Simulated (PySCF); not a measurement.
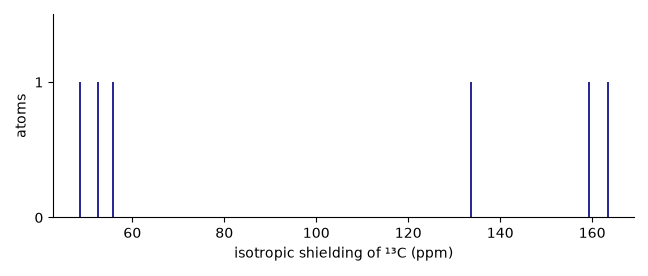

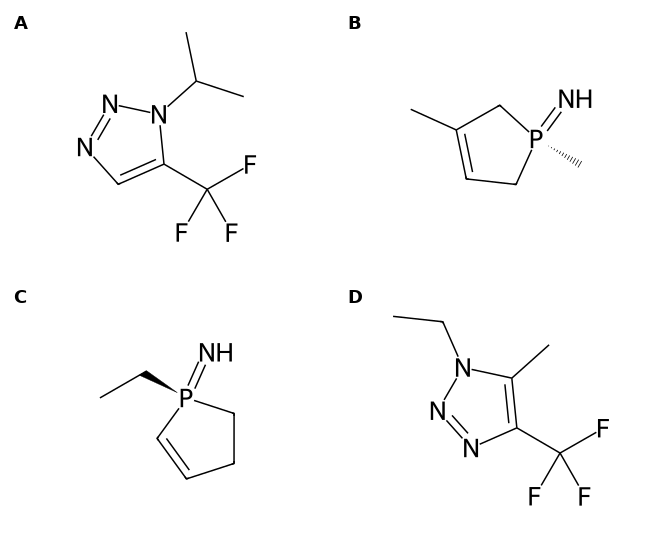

The sticks are computed shieldings of one of the molecules, for one fixed geometry (GFN2-xTB) with near-equal lines merged to their mean. Low shielding means a high chemical shift. Method: GIAO PBE0/pcSseg-1 NMR shielding, non-relativistic, gas phase (PySCF 2.14.0).

### Which molecule gives this pattern?

A, `CC(C)n1nncc1C(F)(F)F`. Its 6 C atoms give lines at 48.5, 52.6, 55.8, 133.6, 159.4, 163.3 ppm.

The geometry is semi-empirical. Around P such bond lengths and angles can be off by a tenth of an ångström or more and by several degrees, and values that hang on the shape move with them.

Timing: 4 timed runs behind this (PBE0/pcSseg-1 NMR shielding; inputs of 20 atoms) took 1.7 to 2.5 min of wall time each, on one thread (processor not recorded).
